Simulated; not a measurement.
# Stack of Al2S2 under honeycomb GeS, upper layer turned by 180° in a perpendicular field, part 2 of 4

What dipole does a perpendicular field induce in the stack of Al2S2 under honeycomb GeS, upper layer turned by 180°, and does the gap follow? A positive field points along +c.

Plane-wave DFT, PBE-D3(BJ), built-in PAW (the session's first sound run).

So far. Step 2 (Relaxing the slab): The lattice constant a goes from 3.531 to 3.521 Å.

## Step 3: Single point, field 0

A sawtooth potential applies the field, turning back in the middle of the vacuum. With the dipole correction the typed value is the field outside the slab. The induced dipole is small, so the SCF threshold is tight.

The cell differs from the one that the last finished run ended in (c 48.570 → 27.209 Å).

The input, input.yaml:

```yaml
crystal:
  lattice:
    - [3.5210192079, 0.0, 0.0]
    - [-1.7605096039, 3.0492920812, 0.0]
    - [0.0, 0.0, 27.2088996152]
  atoms:
    - { symbol: S, position: [0.3333333333, 0.6666666667, 0.3307741264] }
    - { symbol: Al, position: [0.0, 0.0, 0.3707717569] }
    - { symbol: Al, position: [0.0, 0.0, 0.4655268202] }
    - { symbol: S, position: [0.3333333333, 0.6666666667, 0.5054108002] }
    - { symbol: S, position: [0.6666666667, 0.3333333333, 0.619863543] }
    - { symbol: Ge, position: [0.0, 0.0, 0.6692258736] }
kpoints:
  mp_grid: { grid: [18, 18, 1] }
  band_path:
    path: [[0, 0, 0], [0.5, 0, 0], [0.33333333, 0.33333333, 0], [0, 0, 0]]
    npoints: 16
hamiltonian:
  xc: pbe
  dispersion: d3bj
scf:
  occupations: { method: fermi_dirac, width: 0.05 }
  convergence: { dr2_threshold: 1.0e-10 }
efield:
  axis: 3
  dipole_correction: true
  ramp_position: 0.97
  ramp_width: 0.06
  amplitude: 0
output:
  dos: { projected: true, e_range: [-6, 5] }
  bader: true
  write_potential: true
  write_density: true
  volumetric_format: npy
  elf: true
```

Command:

```
> dft run input.yaml --threads 4 --pin off --max-ram 6144MiB --backend cpu --events-out ev --progress --plain --runs-dir out
```

Numbers of over 12 decimals in the logs are rounded to 6 here.

Output:

```text
[...]
Crystal: 6 atoms, lattice volume = 292.132 Å³
Basis set: ecut = 420 eV, 5653 PW (Γ)
Bands: 25, of which v1, the nominal top of the filled ones, is band 19 counted from 1 (18 counted from 0)
Symmetry: 6 space group operations
[...]
k-points: 37 of 324 (time reversal used)
[...]
SCF iter   1: F=—  HF=-8081.480690 eV  |F-HF|=—  |Δ(HF+E_count)|=         —  Δρ=1.84e-3  dr2=3.65e-2  ethr=1.77e-3  p=0.058 e·Å  D=3.59e-2 V/Å  ΔV_dip=-0.98 eV  dr2_dipole=6.38e-4  V_vac-E_F(+/−)=4.30/5.28 eV  ⟨swp⟩=9.3  Hψ=5703  notcnv=0
efield: sawtooth ramp at fractional position 0.9700 (set: `efield.ramp_position`, or a place that a band, a saddle search or an elastic batch's reference lends), width 0.0600; the density the first Hamiltonian is built on has a dipole p = 0.058 e·Å; the dipole correction subtracts the counter field D = 3.59e-2 V/Å, which shifts the + side's vacuum level by -0.98 eV against the − side's; the planar-averaged density in the ramp window peaks in size at 3.0e-5 e/Å³
[...]
SCF iter   2: F=—  HF=-8081.481838 eV  |F-HF|=—  |Δ(HF+E_count)|=   1.15e-3  Δρ=1.63e-3  dr2=4.46e-2  ethr=9.60e-5  p=0.035 e·Å  D=2.18e-2 V/Å  ΔV_dip=-0.59 eV  dr2_dipole=2.45e-3  V_vac-E_F(+/−)=4.38/4.97 eV  ⟨swp⟩=3.0  Hψ=1934  notcnv=0  defer=39
[...]
SCF iter  12: F=-8081.474279 eV  HF=-8081.474279 eV  |F-HF|=3.55e-11  |Δ(HF+E_count)|=  2.16e-10  Δρ=5.19e-8  dr2=3.85e-11  ethr=1.00e-12  p=0.042 e·Å  D=2.60e-2 V/Å  ΔV_dip=-0.71 eV  dr2_dipole=6.00e-12  V_vac-E_F(+/−)=4.38/5.09 eV  ⟨swp⟩=8.5  Hψ=2617  notcnv=0
SCF 1 converged in 12 iterations: F = -8081.474279 eV  dr2 = 3.85e-11
[...]
NSCF: frozen V_eff on 49 k-points
efield: sawtooth ramp at fractional position 0.9700 (kept from the solve that this one continues, or follows in the run), width 0.0600; the density the first Hamiltonian is built on has a dipole p = 0.042 e·Å; the dipole correction subtracts the counter field D = 2.60e-2 V/Å, which shifts the + side's vacuum level by -0.71 eV against the − side's; the planar-averaged density in the ramp window peaks in size at 1.1e-5 e/Å³
WARN: The output density's exchange-correlation potential varies sharply where the density is thin. Do not read a vacuum level from v_tot or v_xc, or from such a field of the output density. On a cell that repeats whose density bears no net charge and no dipole along the vacuum's axis use v_es (v_loc + v_h of the components); under efield.dipole_correction with no amplitude use v_es + v_field, which holds any externa [...]
SCF converged after 12 iterations
Free energy (F): -8081.474279 eV
[...]
Internal energy: -8081.474279 eV  (E = F + TS)
E sigma→0 (E₀):  -8081.474279 eV
Fermi energy:    0.049827 eV
Dipole field:    D = 0.025953 V/Å  (p = 0.041899 e·Å, saw-weighted, corrected)
Work function:   Φ+ = 4.3847 eV   Φ− = 5.0909 eV
Levels:          The Fermi level and band energies are counted from a zero that moves with the ramp; work functions are not
[...]
--- Band table (eV; the first three rows and the last of 37) ---
  k-point 0: bands = [... 15 lower, -1.8657, -1.8511, -1.8511, -0.9698, 1.5375, 2.7998, 3.4521, 3.6966, ... 2 higher]
  k-point 1: bands = [... 15 lower, -2.1298, -1.9047, -1.7372, -0.9556, 1.7226, 2.9640, 3.5997, 3.6370, ... 2 higher]
  k-point 2: bands = [... 15 lower, -2.2477, -2.0513, -1.6390, -0.9353, 2.0060, 3.2681, 3.5088, 3.8219, ... 2 higher]
  k-point 36: bands = [... 15 lower, -3.3909, -2.8172, -2.0968, -1.7225, 0.9845, 1.3856, 3.3425, 3.4237, ... 2 higher]
--- Bader charges: 6 sites ---
  site symbol  charge [e]  shift [e] shared [e]
     0      S     -1.5331     0.0001    -1.5357
     1     Al      1.8140     0.2356     1.5249
     2     Al      1.8209     0.2401     1.5469
     3      S     -1.5313     0.0001    -1.5338
     4      S     -0.7256     0.0008    -0.7256
     5     Ge      0.7233     0.0008     0.7233
  maxima off the nuclei: 2, with 0.5683 electrons
  on the straight line to a nucleus their density falls by 5.8e-5 to 1.3e-4 of itself; PAW files or a low cutoff
  can make one that falls by little (a run on other files and one at a higher cutoff tell): if they did, read the shared
  charge, to which what the maxima have on the atom's side is counted
  estimated error of the sums over rays = 5.6e-4 e
```

Wall time 31 s (4 threads of Arm Neoverse V1, shared host); peak memory 0.71 GiB.

The column dr2 measures how far the density is from self-consistency, as an energy; F and HF (Harris–Foulkes) agree once it is small.

This step gave:

| Property | Result |
| --- | --- |
| gap on the k-mesh | 1.913 eV |
| dipole along the normal | 0.04190 e·Å |
| gap along the path | 1.912 eV |
| smallest direct gap along the path | 2.365 eV |
| step between the vacuum levels | -0.7062 eV |
| ionisation energy, upper face | 5.363 eV |
| electron affinity, upper face | 3.451 eV |
| ionisation energy, lower face | 6.070 eV |
| gap, the smaller of path and mesh | 1.912 eV |

Running mean over a fixed 2.7 Å (it still follows the layers) of the planar mean; the ramp of the sawtooth is left out. The electron's electrostatic potential energy less the Fermi level by z:

| z (Å) | electron's electrostatic potential energy less the Fermi level (eV) |
| --- | --- |
| 4 | 5.09 |
| 5 | 5.09 |
| 6 | 5.06 |
| 7 | 4.40 |
| 8 | 0.288 |
| 9 | -3.88 |
| 10 | -4.63 |
| 11 | -2.02 |
| 12 | -2.48 |
| 13 | -5.11 |
| 14 | -3.11 |
| 15 | 0.546 |
| 16 | -0.347 |
| 17 | -4.67 |
| 18 | -5.63 |
| 19 | -1.72 |
| 20 | 2.71 |
| 21 | 4.25 |
| 22 | 4.38 |
| 23 | 4.38 |
| 24 | 4.38 |

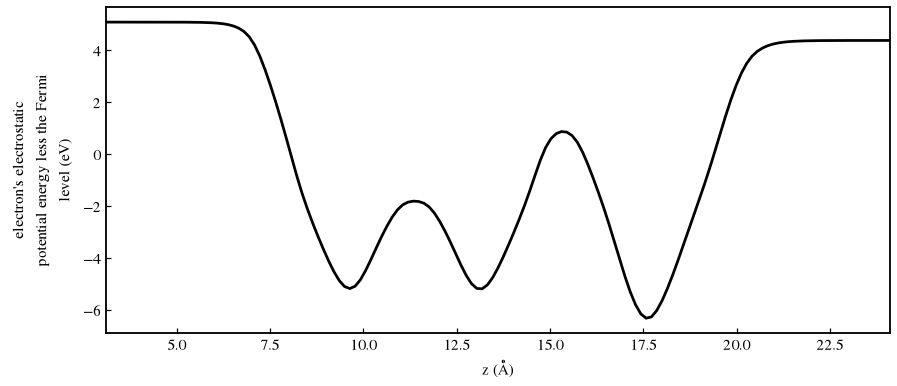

Electron's electrostatic potential energy less the Fermi level against z.

The density of states has structure finer than the step of the table below, so its rows give means over 0.5 eV, whole bins alone (the curve runs from -6 to 2.93 eV). Peaks (eV: height): -4.65: 6.78, -4.40: 8.39, -4.29: 6.90, -3.60: 10.3, -3.13: 9.86, -1.51: 7.91, -0.98: 8.43.

The density of states by energy, zero at the Fermi level of the run, which the smearing sets inside the gap; means over each step:

| energy (eV) | density of states (states/eV a cell) |
| --- | --- |
| -5.5 | 0.684 |
| -5.0 | 2.15 |
| -4.5 | 5.11 |
| -4.0 | 3.77 |
| -3.5 | 5.99 |
| -3.0 | 5.30 |
| -2.5 | 2.05 |
| -2.0 | 3.24 |
| -1.5 | 3.71 |
| -1.0 | 1.69 |
| -0.5 | 0 |
| 0.0 | 0 |
| 0.5 | 0 |
| 1.0 | 1.78 |
| 1.5 | 3.19 |
| 2.0 | 1.76 |
| 2.5 | 0.821 |

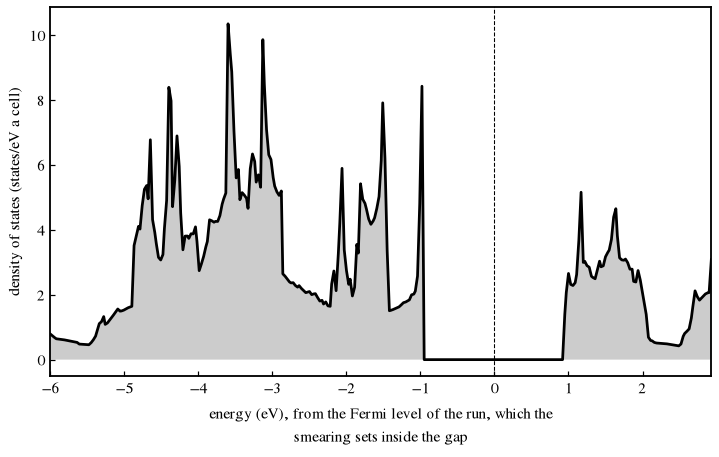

Density of states against energy.

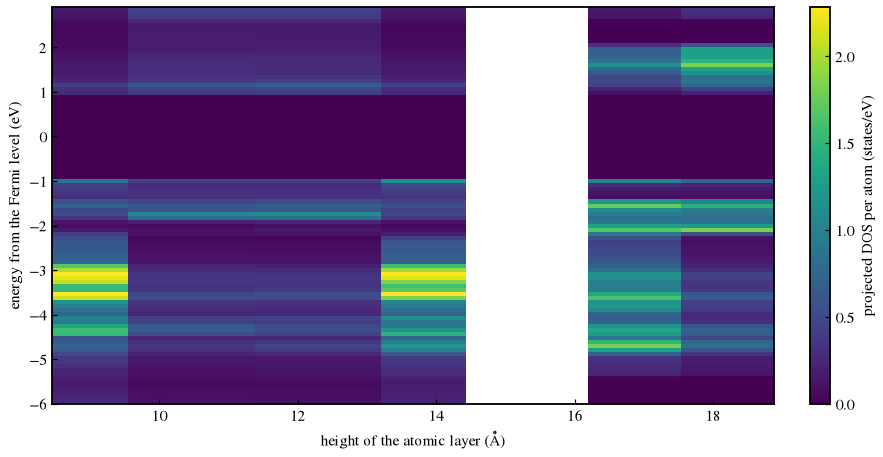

Projected DOS per atom over height of the atomic layer and energy from the Fermi level. Layers: S Al Al S S Ge from below.

The electronic bands at the labelled points (eV, zero at the Fermi level of the run, which the smearing sets inside the gap):

| point | band 16 | band 17 | band 18 | band 19 | band 20 | band 21 | band 22 | band 23 |
| --- | --- | --- | --- | --- | --- | --- | --- | --- |
| Γ | -1.92 | -1.90 | -1.90 | -1.02 | 1.49 | 2.75 | 3.40 | 3.65 |
| M | -3.18 | -3.15 | -2.22 | -1.91 | 0.93 | 1.10 | 2.51 | 2.64 |
| K | -3.44 | -2.87 | -2.15 | -1.77 | 0.93 | 1.34 | 3.29 | 3.37 |
| Γ | -1.92 | -1.90 | -1.90 | -1.02 | 1.49 | 2.75 | 3.40 | 3.65 |

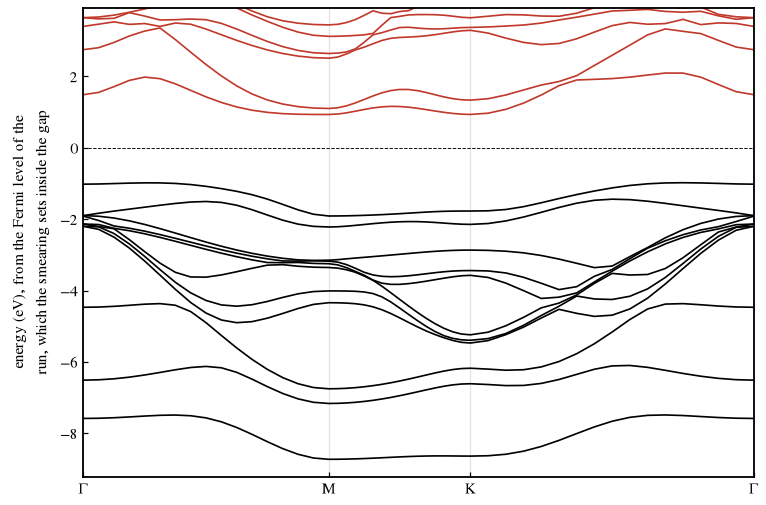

Electronic bands along the path; lines of filled and empty bands in two colours.

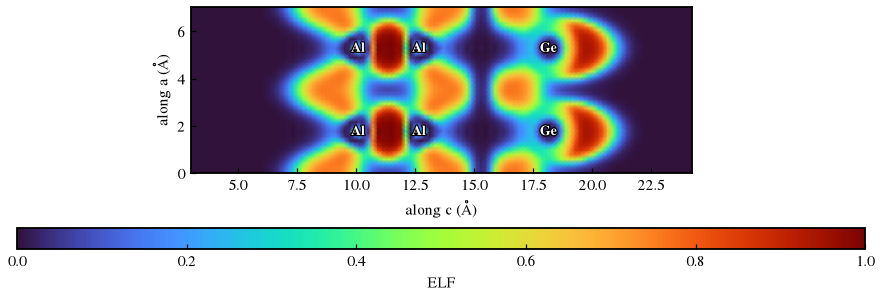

ELF in the ca plane at fractional y = 1.000, with atoms of Al and Ge within 0.2 Å of it. It is the smooth field of the valence electrons, not physical close to the nuclei. The map starts off the cell's origin, so that atoms lie inside it. The far vacuum is left out of the map.

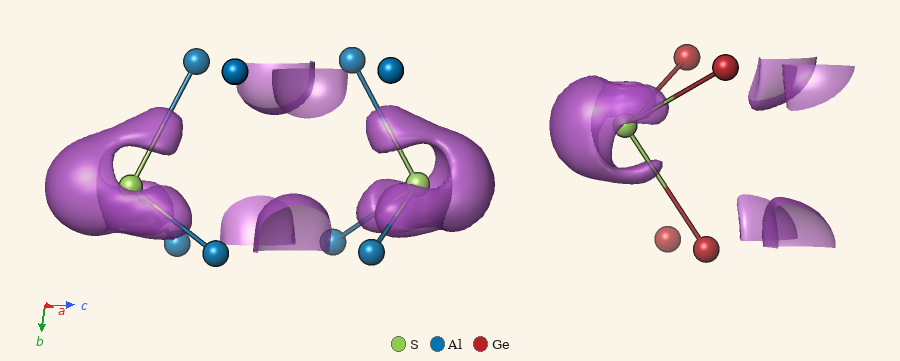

Surface of ELF = 0.85. Bonds to atoms that aren't drawn are left out.

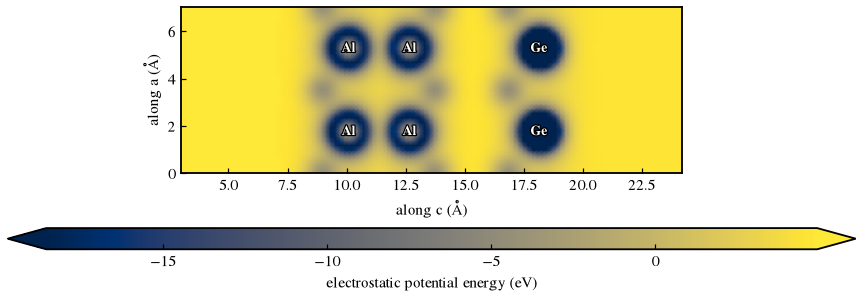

Electrostatic potential energy in the ca plane at fractional y = 1.000, with atoms of Al and Ge within 0.2 Å of it. With pseudopotentials it is smooth inside the atoms' cores, unlike the true potential. The map starts off the cell's origin, so that atoms lie inside it. The far vacuum is left out of the map.

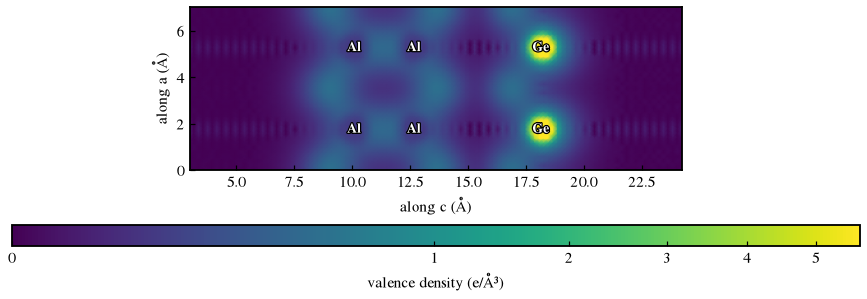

Valence density in the ca plane at fractional y = 1.000, with atoms of Al and Ge within 0.2 Å of it. It is the smooth field of the valence electrons, not physical close to the nuclei. The map starts off the cell's origin, so that atoms lie inside it. The colour scale is stretched toward low values. The far vacuum is left out of the map.

The gap is 1.91 eV, with the valence edge 5.36 eV and the conduction edge 3.45 eV under the upper vacuum level.

## Step 4: Atoms held, field 0.05 V/Å

Edit input.yaml of step 3 so:

```diff
@@ -28,6 +28,4 @@
   ramp_width: 0.06
-  amplitude: 0
+  amplitude: 0.05
 output:
-  dos: { projected: true, e_range: [-6, 5] }
-  bader: true
   write_potential: true
@@ -35,2 +33 @@
   volumetric_format: npy
-  elf: true
```

Output:

```text
[...]
Crystal: 6 atoms, lattice volume = 292.132 Å³
Basis set: ecut = 420 eV, 5653 PW (Γ)
Bands: 25, of which v1, the nominal top of the filled ones, is band 19 counted from 1 (18 counted from 0)
Symmetry: 6 space group operations
[...]
k-points: 37 of 324 (time reversal used)
[...]
k-point 0: bands = [... 15 lower, -1.8522, -1.8077, -1.8077, -0.9592, 1.5880, 2.7767, 3.4325, 3.7418, ... 2 higher]
  k-point 1: bands = [... 15 lower, -2.1214, -1.8616, -1.7193, -0.9456, 1.7737, 2.9410, 3.6165, 3.6452, ... 2 higher]
  k-point 2: bands = [... 15 lower, -2.2740, -2.0089, -1.6221, -0.9263, 2.0577, 3.2594, 3.5400, 3.8020, ... 2 higher]
  k-point 36: bands = [... 15 lower, -3.4100, -2.8383, -2.0546, -1.7377, 0.9646, 1.4313, 3.3232, 3.4668, ... 2 higher]
[key lines of the parts left out:]
SCF converged after 16 iterations
Free energy (F): -8081.477123 eV
Fermi energy:    0.048945 eV
Dipole field:    D = 0.044504 V/Å  (p = 0.071849 e·Å, saw-weighted, corrected)
```

It took 16 s on 4 threads; peak memory 0.69 GiB; 61 s of CPU time.

The dipole is 0.0718 e·Å, 0.0299 e·Å from its value without field, and the gap 1.885 eV.

## Step 5: Atoms held, field -0.05 V/Å

Edit input.yaml of step 4 so:

```diff
@@ -28,3 +28,3 @@
   ramp_width: 0.06
-  amplitude: 0.05
+  amplitude: -0.05
 output:
```

Output:

```text
[...]
Crystal: 6 atoms, lattice volume = 292.132 Å³
Basis set: ecut = 420 eV, 5653 PW (Γ)
Bands: 25, of which v1, the nominal top of the filled ones, is band 19 counted from 1 (18 counted from 0)
Symmetry: 6 space group operations
[...]
k-points: 37 of 324 (time reversal used)
[...]
k-point 0: bands = [... 15 lower, -1.8943, -1.8943, -1.8817, -0.9784, 1.4866, 2.8218, 3.4717, 3.6512, ... 2 higher]
  k-point 1: bands = [... 15 lower, -2.1004, -1.9477, -1.7570, -0.9633, 1.6710, 2.9858, 3.5551, 3.6563, ... 2 higher]
  k-point 2: bands = [... 15 lower, -2.2189, -2.0930, -1.6589, -0.9416, 1.9538, 3.2668, 3.4852, 3.8416, ... 2 higher]
  k-point 36: bands = [... 15 lower, -3.3728, -2.7956, -2.1405, -1.7061, 1.0039, 1.3397, 3.3614, 3.3798, ... 2 higher]
[key lines of the parts left out:]
SCF converged after 16 iterations
Free energy (F): -8081.472933 eV
Fermi energy:    0.047656 eV
Dipole field:    D = 0.007386 V/Å  (p = 0.011925 e·Å, saw-weighted, corrected)
```

It took 16 s on 4 threads; peak memory 0.68 GiB; 63 s of CPU time.

The dipole is 0.0119 e·Å, -0.0300 e·Å from its value without field, and the gap 1.918 eV.

## Step 6: Single point, field 0.1 V/Å

Edit input.yaml of step 5 so:

```diff
@@ -28,3 +28,3 @@
   ramp_width: 0.06
-  amplitude: -0.05
+  amplitude: 0.1
 output:
```

Output:

```text
[...]
Crystal: 6 atoms, lattice volume = 292.132 Å³
Basis set: ecut = 420 eV, 5653 PW (Γ)
Bands: 25, of which v1, the nominal top of the filled ones, is band 19 counted from 1 (18 counted from 0)
Symmetry: 6 space group operations
[...]
k-points: 37 of 324 (time reversal used)
[...]
k-point 0: bands = [... 15 lower, -1.8414, -1.7644, -1.7644, -0.9464, 1.6380, 2.7527, 3.4129, 3.7868, ... 2 higher]
  k-point 1: bands = [... 15 lower, -2.0843, -1.8184, -1.7032, -0.9332, 1.8243, 2.9167, 3.5972, 3.6894, ... 2 higher]
  k-point 2: bands = [... 15 lower, -2.2952, -1.9662, -1.6082, -0.9145, 2.1089, 3.2436, 3.5760, 3.7821, ... 2 higher]
  k-point 36: bands = [... 15 lower, -3.4302, -2.8590, -2.0150, -1.7508, 0.9444, 1.4768, 3.3037, 3.5088, ... 2 higher]
[key lines of the parts left out:]
SCF converged after 16 iterations
Free energy (F): -8081.481464 eV
Fermi energy:    0.047157 eV
Dipole field:    D = 0.063043 V/Å  (p = 0.101778 e·Å, saw-weighted, corrected)
```

It took 16 s on 4 threads; peak memory 0.68 GiB.

The dipole is 0.102 e·Å, 0.0599 e·Å from its value without field, and the gap 1.853 eV.

## Step 7: Atoms held, field 0.2 V/Å

Edit input.yaml of step 6 so:

```diff
@@ -28,3 +28,3 @@
   ramp_width: 0.06
-  amplitude: 0.1
+  amplitude: 0.2
 output:
```

Output:

```text
[...]
Crystal: 6 atoms, lattice volume = 292.132 Å³
Basis set: ecut = 420 eV, 5653 PW (Γ)
Bands: 25, of which v1, the nominal top of the filled ones, is band 19 counted from 1 (18 counted from 0)
Symmetry: 6 space group operations
[...]
k-points: 37 of 324 (time reversal used)
[...]
k-point 0: bands = [... 15 lower, -1.8275, -1.6781, -1.6781, -0.9145, 1.7367, 2.7013, 3.3741, 3.8762, ... 2 higher]
  k-point 1: bands = [... 15 lower, -2.0139, -1.7324, -1.6753, -0.9012, 1.9241, 2.8642, 3.5581, 3.7778, ... 2 higher]
  k-point 2: bands = [... 15 lower, -2.3231, -1.8807, -1.5895, -0.8824, 2.2099, 3.1976, 3.6531, 3.7432, ... 2 higher]
  k-point 36: bands = [... 15 lower, -3.3608, -2.8988, -1.9515, -1.7627, 0.9031, 1.5669, 3.2639, 3.5889, ... 2 higher]
[key lines of the parts left out:]
SCF converged after 16 iterations
Free energy (F): -8081.494634 eV
Fermi energy:    0.045304 eV
Dipole field:    D = 0.100090 V/Å  (p = 0.161588 e·Å, saw-weighted, corrected)
```

Wall time 16 s (4 threads); peak memory 0.68 GiB.

The dipole is 0.162 e·Å, 0.120 e·Å from its value without field, and the gap 1.780 eV.

## Step 8: Single point, field 0.3 V/Å

Edit input.yaml of step 7 so:

```diff
@@ -28,4 +28,6 @@
   ramp_width: 0.06
-  amplitude: 0.2
+  amplitude: 0.3
 output:
+  dos: { projected: true, e_range: [-6, 5] }
+  bader: true
   write_potential: true
@@ -33 +35,2 @@
   volumetric_format: npy
+  elf: true
```

Output:

```text
[...]
Crystal: 6 atoms, lattice volume = 292.132 Å³
Basis set: ecut = 420 eV, 5653 PW (Γ)
Bands: 25, of which v1, the nominal top of the filled ones, is band 19 counted from 1 (18 counted from 0)
Symmetry: 6 space group operations
[...]
k-points: 37 of 324 (time reversal used)
[...]
0      S     -1.5436     0.0001    -1.5448
     1     Al      1.4864     0.0036     1.3644
     2     Al      1.8602     0.0064     1.7036
     3      S     -1.5252     0.0001    -1.5258
     4      S     -0.7380     0.0008    -0.7380
     5     Ge      0.7406     0.0008     0.7406
  maxima off the nuclei: 1, with 0.2803 electrons
[...]
charge, to which what the maxima have on the atom's side is counted
  estimated error of the sums over rays = 4.7e-4 e
[key lines of the parts left out:]
SCF converged after 16 iterations
Free energy (F): -8081.513782 eV
Fermi energy:    0.047831 eV
Dipole field:    D = 0.137117 V/Å  (p = 0.221364 e·Å, saw-weighted, corrected)
```

Elapsed: 34 s, on 4 threads; peak memory 0.7 GiB; 2.2 min of CPU time.

The dipole is 0.221 e·Å, 0.179 e·Å from its value without field, and the gap 1.693 eV.

[end of part 2 of 4]

[Logs are printed without paths, hosts, clocks, repeated set-up lines and the standing remarks that a program may print on its own settings, such as how far it seeks lower states.]

[Hosts, paths, dates, database ids (printed as entryN), source tags and the programs' standing remarks are cut or masked in the printed files.]

[Maps of the electrostatic potential energy from the program leave out the sawtooth potential of an applied field or a dipole correction, so their vacuum need not be flat; planar profiles and work functions include it.]
